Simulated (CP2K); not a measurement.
# Core excitations of pyrazine at the N K edge

The N K edge of one free molecule of pyrazine (C₄H₄N₂), computed by linear-response time-dependent DFT in CP2K (PBE with 45 % exact exchange, aug-cc-pVDZ basis) at a relaxed geometry; the core level is corrected by the GW2X method. Each line is drawn as a Gaussian of 0.4 eV full width. The dashed line marks the ionisation threshold.

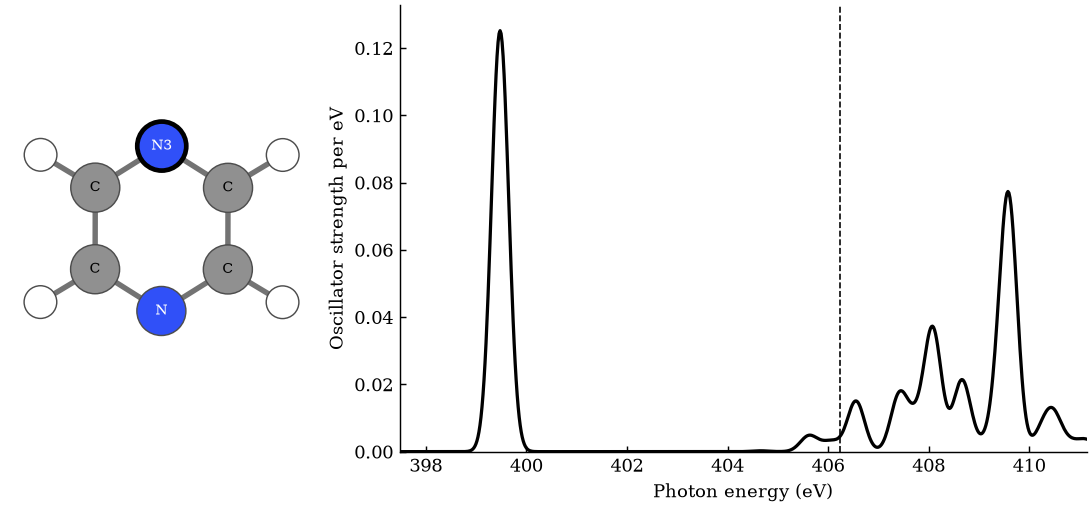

The first maximum lies at 399.5 eV, 6.8 eV below the threshold at 406.2 eV. N3 stands for two atoms with the same bonds; the curves are for one atom. Vibrations are left out, and the scale can be off by about 1 eV. Above the threshold the continuum is cut into single lines by the finite basis, so their positions mean little.

The run (CP2K, core-level spectrum, PBEh(45%), all-electron, C4H4N2, 10 atoms, basis aug-cc-pVDZ) took 14 s on 4 threads of Arm Neoverse V1, shared host.
